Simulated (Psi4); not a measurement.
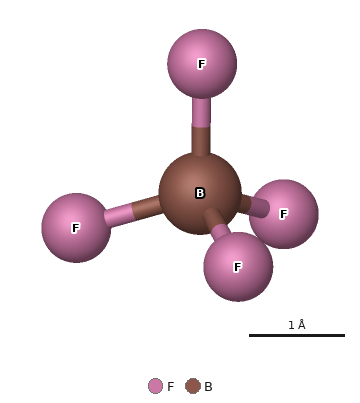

Fig. 1: The structure as given in the input (ball-and-stick view, seen at a tilt). Bond lengths as drawn: B–F 1.41 Å.

## Geometry relaxation of BF4 (charge −1) (part 1 of 4)

System: BF4, charge −1.
Method: MP2/def2-SVPD, RHF (Psi4 1.11).

The geometry comes from this level: PBE0-D4/def2-TZVPD.

## Log
```
Psi4 1.11 release

gradient() will perform analytic gradient computation.
    SCF Algorithm Type (re)set to DF.

   => Loading Basis Set <=

    Name: DEF2-SVPD
    Role: ORBITAL
    Keyword: BASIS

         ---------------------------------------------------------
                                   SCF
                              RHF Reference
                        1 Threads,   1525 MiB Core
         ---------------------------------------------------------

  ==> Geometry <==

    Molecular point group: c1
    Full point group: C1

    Geometry (in Bohr), charge = -1, multiplicity = 1:

       Center              X                  Y                   Z               Mass
    ------------   -----------------  -----------------  -----------------  -----------------
         F           -0.107903360000    -0.075966990000     2.653192832289    18.998403162730
         B           -0.000000000000    -0.000000000000     0.000206322289    11.009305360000
         F            1.793161120000    -1.759335020000    -0.863965427711    18.998403162730
         F           -2.385779230000    -0.603011610000    -1.000970577711    18.998403162730
         F            0.700521470000     2.438313620000    -0.788376387711    18.998403162730

  Running in c1 symmetry.

  Rotational constants: A =      0.16838  B =      0.16837  C =      0.16837 [cm^-1]
  Rotational constants: A =   5047.79397  B =   5047.73294  C =   5047.51218 [MHz]
  Nuclear repulsion =  179.786669173934229

  Charge       = -1
  Multiplicity = 1
  Electrons    = 42
  Nalpha       = 21
  Nbeta        = 21

  ==> Algorithm <==

  SCF Algorithm Type is DF.
  DIIS enabled.
  MOM disabled.
  Fractional occupation disabled.
  Guess Type is SAD.
  Energy threshold   = 1.00e-10
  Density threshold  = 1.00e-10
  Integral threshold = 1.00e-12

  ==> Primary Basis <==

  Basis Set: DEF2-SVPD
    Blend: DEF2-SVPD
    Number of shells: 44
    Number of basis functions: 112
    Number of Cartesian functions: 122
    Spherical Harmonics?: true
    Max angular momentum: 2

   => Loading Basis Set <=

    Name: (DEF2-SVPD AUX)
    Role: JKFIT
    Keyword: DF_BASIS_SCF

  ==> Integral Setup <==

  DFHelper Memory: AOs need 0.039 GiB; user supplied 1.118 GiB.
  SCF_SUBTYPE=INCORE selected. In-core MEM_DF algorithm will be used.
  Using in-core AOs.

  ==> MemDFJK: Density-Fitted J/K Matrices <==

    J tasked:                   Yes
    K tasked:                   Yes
    wK tasked:                   No
    Memory [MiB]:              1144
    Algorithm:                 Core
    Schwarz Cutoff:           1E-12
    Mask sparsity (%):       0.0957
    Fitting Condition:        1E-10

   => Auxiliary Basis Set <=

  Basis Set: (DEF2-SVPD AUX)
    Blend: DEF2-UNIVERSAL-JKFIT
    Number of shells: 125
    Number of basis functions: 383
    Number of Cartesian functions: 461
    Spherical Harmonics?: true
    Max angular momentum: 4

  Minimum eigenvalue in the overlap matrix is 3.0561471784E-04.
  Reciprocal condition number of the overlap matrix is 3.9563657703E-05.
    Using symmetric orthogonalization.

  ==> Pre-Iterations <==

  SCF Guess: Superposition of Atomic Densities via on-the-fly atomic UHF (no occupation information).

   -------------------------
    Irrep   Nso     Nmo
   -------------------------
     A        112     112
   -------------------------
    Total     112     112
   -------------------------

  ==> Iterations <==

                           Total Energy        Delta E     RMS |[F,P]|

   @DF-RHF iter SAD:  -421.03881728429832   -4.21039e+02   0.00000e+00
   @DF-RHF iter   1:  -422.30899678027123   -1.27018e+00   5.21688e-03 ADIIS/DIIS
   @DF-RHF iter   2:  -422.38765635362523   -7.86596e-02   3.13424e-03 ADIIS/DIIS
   @DF-RHF iter   3:  -422.42304975566145   -3.53934e-02   1.79378e-04 ADIIS/DIIS
   @DF-RHF iter   4:  -422.42341292245561   -3.63167e-04   2.67603e-05 DIIS
   @DF-RHF iter   5:  -422.42342098436472   -8.06191e-06   5.97834e-06 DIIS
   @DF-RHF iter   6:  -422.42342136779553   -3.83431e-07   1.35220e-06 DIIS
   @DF-RHF iter   7:  -422.42342138533724   -1.75417e-08   1.78505e-07 DIIS
   @DF-RHF iter   8:  -422.42342138565920   -3.21961e-10   3.86327e-08 DIIS
   @DF-RHF iter   9:  -422.42342138566636   -7.16227e-12   1.38205e-08 DIIS
   @DF-RHF iter  10:  -422.42342138566778   -1.42109e-12   1.41879e-09 DIIS
   @DF-RHF iter  11:  -422.42342138566767    1.13687e-13   1.40124e-10 DIIS
   @DF-RHF iter  12:  -422.42342138566750    1.70530e-13   1.38172e-11 DIIS
  Energy and wave function converged.

  ==> Post-Iterations <==

    Orbital Energies [Eh]
    ---------------------

    Doubly Occupied:

       1A    -26.053974     2A    -26.053920     3A    -26.053916
       4A    -26.053905     5A     -7.529766     6A     -1.382787
       7A     -1.320851     8A     -1.320779     9A     -1.320769
      10A     -0.595516    11A     -0.531247    12A     -0.531222
      13A     -0.531218    14A     -0.449717    15A     -0.449713
      16A     -0.413060    17A     -0.413031    18A     -0.413028
      19A     -0.386425    20A     -0.386424    21A     -0.386399

    Virtual:

      22A      0.241023    23A      0.315689    24A      0.315702
      25A      0.315704    26A      0.359075    27A      0.359076
      28A      0.359089    29A      0.417057    30A      0.440287
      31A      0.440290    32A      0.479134    33A      0.479134
      34A      0.479144    35A      0.499744    36A      0.499746
      37A      0.499752    38A      0.587627    39A      0.596113
      40A      0.596122    41A      0.677205    42A      0.677209
      43A      0.677232    44A      0.787003    45A      0.787007
      46A      0.787024    47A      0.847112    48A      0.847124
      49A      0.847184    50A      0.860257    51A      0.901438
      52A      1.024342    53A      1.024344    54A      1.024351
      55A      1.094664    56A      1.094669    57A      1.094674
      58A      1.096305    59A      1.096312    60A      1.096373
      61A      1.096384    62A      1.096392    63A      1.212577
      64A      1.212582    65A      1.237348    66A      1.237360
      67A      1.237375    68A      1.324810    69A      1.415478
      70A      1.415483    71A      1.415483    72A      1.787944
      73A      1.787947    74A      2.079259    75A      2.079261
      76A      2.079271    77A      2.143160    78A      2.143162
      79A      2.197792    80A      2.197806    81A      2.197833
      82A      2.295069    83A      2.326420    84A      2.326458
      85A      2.326462    86A      2.397188    87A      2.397193
      88A      2.397275    89A      2.693368    90A      2.693394
      91A      2.693446    92A      2.790338    93A      3.942685
      94A      3.942700    95A      3.942734    96A      3.968719
      97A      3.968728    98A      3.968757    99A      3.993048
     100A      3.993051   101A      3.993076   102A      4.001597
     103A      4.001597   104A      4.092103   105A      4.092123
     106A      4.092184   107A      4.348765   108A      4.368984
     109A      4.369005   110A      4.432429   111A      4.432445
     112A      4.432493

    Final Occupation by Irrep:
              A
    DOCC [    21 ]
    NA   [    21 ]
    NB   [    21 ]

  @DF-RHF Final Energy:  -422.42342138566750

   => Energetics <=

    Nuclear Repulsion Energy =            179.7866691739342286
    One-Electron Energy =                -959.2648509226892202
    Two-Electron Energy =                 357.0547603630874960
    Total Energy =                       -422.4234213856674955

Computation Completed

Properties will be evaluated at   0.000000,   0.000000,   0.000000 [a0]

Properties computed using the SCF density matrix

 Multipole Moments:

 ------------------------------------------------------------------------------------
     Multipole            Electronic (a.u.)      Nuclear  (a.u.)        Total (a.u.)
 ------------------------------------------------------------------------------------

 L = 1.  Multiply by 2.5417464519 to convert [e a0] to [Debye]
 Dipole X            :          0.0000229           -0.0000000            0.0000229
 Dipole Y            :         -0.0000460           -0.0000000           -0.0000460
 Dipole Z            :          0.0005982           -0.0000444            0.0005538
 Magnitude           :                                                    0.0005562

 ------------------------------------------------------------------------------------

	total time  =          4 seconds =       0.07 minutes

  //>>>>>>>>>>>>>>>>>>>>>>>>>>>>>>>>>>>//
  //               DFMP2               //
  //<<<<<<<<<<<<<<<<<<<<<<<<<<<<<<<<<<<//

   => Loading Basis Set <=

    Name: (DEF2-SVPD AUX)
    Role: RIFIT
    Keyword: DF_BASIS_MP2

	 --------------------------------------------------------
	                          DF-MP2
	      2nd-Order Density-Fitted Moller-Plesset Theory
	              RMP2 Wavefunction,   1 Threads

	 --------------------------------------------------------

   => Auxiliary Basis Set <=

  Basis Set: (DEF2-SVPD AUX)
    Blend: DEF2-SVPD-RI
    Number of shells: 100
    Number of basis functions: 320
    Number of Cartesian functions: 375
    Spherical Harmonics?: true
    Max angular momentum: 3

	 --------------------------------------------------------
	                 NBF =   112, NAUX =   320
	 --------------------------------------------------------
	   CLASS    FOCC     OCC    AOCC    AVIR     VIR    FVIR
	   PAIRS       5      21      16      91      91       0
	 --------------------------------------------------------

  DFHelper Memory: AOs need 0.039 GiB; user supplied 1.118 GiB.
  SCF_SUBTYPE=INCORE selected. In-core MEM_DF algorithm will be used.
  Using in-core AOs.

         ------------------------------------------------------------
                                     CPHF
         ------------------------------------------------------------

  ==> Geometry <==

    Molecular point group: c1
    Full point group: C1

    Geometry (in Bohr), charge = -1, multiplicity = 1:

       Center              X                  Y                   Z               Mass
    ------------   -----------------  -----------------  -----------------  -----------------
         F           -0.107903360000    -0.075966990000     2.653192832289    18.998403162730
         B           -0.000000000000    -0.000000000000     0.000206322289    11.009305360000
         F            1.793161120000    -1.759335020000    -0.863965427711    18.998403162730
         F           -2.385779230000    -0.603011610000    -1.000970577711    18.998403162730
         F            0.700521470000     2.438313620000    -0.788376387711    18.998403162730

  Nuclear repulsion =  179.786669173934229
  Reference energy  = -422.423421385667496

  ==> Basis Set <==

  Basis Set: DEF2-SVPD
    Blend: DEF2-SVPD
    Number of shells: 44
    Number of basis functions: 112
    Number of Cartesian functions: 122
    Spherical Harmonics?: true
    Max angular momentum: 2

   Number of roots    =         1
   Preconditioning    =    JACOBI
   Convergence cutoff =     1E-06
   Maximum iterations =       100

   => Auxiliary Basis Set <=

  Basis Set: (DEF2-SVPD AUX)
    Blend: DEF2-UNIVERSAL-JKFIT
    Number of shells: 125
    Number of basis functions: 383
    Number of Cartesian functions: 461
    Spherical Harmonics?: true
    Max angular momentum: 4

  ==> CPHF Iterations <==

  => Iterations <=

             Iter  Converged  Remaining    Residual
  CGR           1          0          1   9.241E-02
  CGR           2          0          1   1.193E-02
  CGR           3          0          1   2.898E-03
  CGR           4          0          1   6.477E-04
  CGR           5          0          1   4.615E-05
  CGR           6          0          1   7.880E-06
  CGR           7          0          1   2.750E-06
  CGR           8          1          0   4.466E-07

    CGRSolver converged.

  ==> DFCorrGrad: Density-Fitted Correlated Gradients <==

    Integrals threads:           1
    Memory [GiB]:            1.118
    Schwarz Cutoff:          0E+00
    Fitting Condition:       1E-10

   => Auxiliary Basis Set <=

  Basis Set: (DEF2-SVPD AUX)
    Blend: DEF2-UNIVERSAL-JKFIT
    Number of shells: 125
    Number of basis functions: 383
    Number of Cartesian functions: 461
    Spherical Harmonics?: true
    Max angular momentum: 4

	-----------------------------------------------------------
	 ==================> DF-MP2 Energies <====================
	-----------------------------------------------------------
	 Reference Energy          =    -422.4234213856674955 [Eh]
	 Singles Energy            =      -0.0000000000000000 [Eh]
	 Same-Spin Energy          =      -0.2469319546979572 [Eh]
	 Opposite-Spin Energy      =      -0.6311116592520886 [Eh]
	 Correlation Energy        =      -0.8780436139500458 [Eh]
	 Total Energy              =    -423.3014649996175649 [Eh]
	-----------------------------------------------------------
	 ================> DF-SCS-MP2 Energies <==================
	-----------------------------------------------------------
	 SCS Same-Spin Scale       =       0.3333333333333333 [-]
	 SCS Opposite-Spin Scale   =       1.2000000000000000 [-]
	 SCS Same-Spin Energy      =      -0.0823106515659857 [Eh]
	 SCS Opposite-Spin Energy  =      -0.7573339911025062 [Eh]
	 SCS Correlation Energy    =      -0.8396446426684919 [Eh]
	 SCS Total Energy          =    -423.2630660283359703 [Eh]
	-----------------------------------------------------------

  -Total Gradient:
     Atom            X                  Y                   Z
    ------   -----------------  -----------------  -----------------
       1        0.000454074931     0.000311051343    -0.011066263062
       2        0.000005534125    -0.000011096172     0.000106732709
       3       -0.007436601739     0.007292918260     0.003577749941
       4        0.009873556337     0.002492454377     0.004131323107
       5       -0.002896563655    -0.010085327806     0.003250457305

	total time  =          9 seconds =       0.15 minutes

    			-----------------------------------------

    			 OPTKING 3.0: for geometry optimizations

    			        with contributions from

    			-----------------------------------------

	                            ===> Fragment 1 <==

	 Z (Atomic Numbers)          Masses                          Geom
	       9.000000            18.998403         -0.10790336 -0.07596699  2.65319283
	       5.000000            11.009305         -0.00000000 -0.00000000  0.00020632
	       9.000000            18.998403          1.79316112 -1.75933502 -0.86396543
	       9.000000            18.998403         -2.38577923 -0.60301161 -1.00097058
	       9.000000            18.998403          0.70052147  2.43831362 -0.78837639

	 - Coordinate -           - BOHR/RAD -       - ANG/DEG -
	 R(1,2)           =         2.656266           1.405636
	 R(2,3)           =         2.656592           1.405808
	 R(2,4)           =         2.656675           1.405852
	 R(2,5)           =         2.656683           1.405856
	 B(1,2,3)         =         1.910673         109.473525
	 B(1,2,4)         =         1.910722         109.476281
	 B(1,2,5)         =         1.910728         109.476672
	 B(3,2,4)         =         1.910548         109.466327
	 B(3,2,5)         =         1.910576         109.467927
	 B(4,2,5)         =         1.910552         109.466591
	 O(1,2,3,4)       =        -0.955231         -54.730693
	 O(1,2,3,5)       =         0.955210          54.729502
	 O(1,2,4,5)       =        -0.955174         -54.727414
	 O(3,2,1,4)       =         0.955318          54.735669
	 O(3,2,1,5)       =        -0.955286         -54.733873
	 O(3,2,4,5)       =         0.955500          54.746111
	 O(4,2,1,3)       =        -0.955294         -54.734291
	 O(4,2,1,5)       =         0.955262          54.732453
	 O(4,2,3,5)       =        -0.955512         -54.746779
	 O(5,2,1,3)       =         0.955259          54.732300
	 O(5,2,1,4)       =        -0.955258         -54.732258
	 O(5,2,3,4)       =         0.955498          54.745979
```

Run time: the Psi4 run behind this (5 atoms in its input) needed 39 s on one thread of Intel Xeon at 2.5 GHz (Skylake/Cascade Lake). Launch command: `psi4 -i bf4.inp -o bf4.out -n 1`. The host was shared with other jobs, which can slow a run.
